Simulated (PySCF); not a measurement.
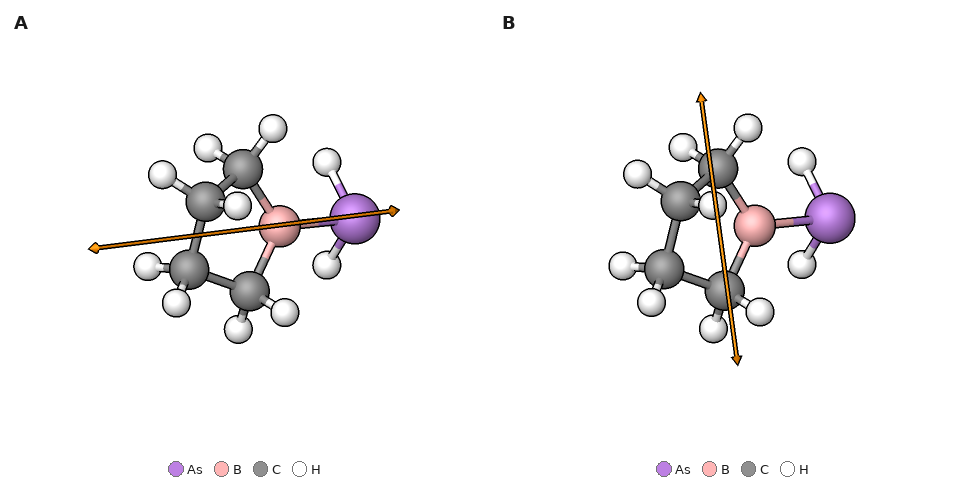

The double arrows show the directions of two transition dipoles from the ground state (lengths mean nothing). Computed geometry: GFN2-xTB optimisation. No frequency run is at hand to confirm it as a minimum. Level of theory: TDDFT PBE0/def2-SVPD, vertical, gas phase, core orbitals frozen in the response (PySCF 2.14.0).

### One belongs to singlet state 1 and one to singlet state 6. Which is which?

A: state 1, 4.89 eV (254 nm), oscillator strength 0.046, mainly HOMO → LUMO (weight 0.93).
B: state 6, 6.88 eV (180 nm), oscillator strength 0.020, mainly HOMO−3 → LUMO (weight 0.99).

The geometry is semi-empirical. Around As, B such bond lengths and angles can be off by a tenth of an ångström or more and by several degrees, and values that hang on the shape move with them.

Cost: the TDDFT PBE0/def2-SVPD run behind this (16 atoms in its input) needed 45 s on one thread of Arm Neoverse V1, with a peak memory of 0.82 GiB. The host was shared, so the time is rough.
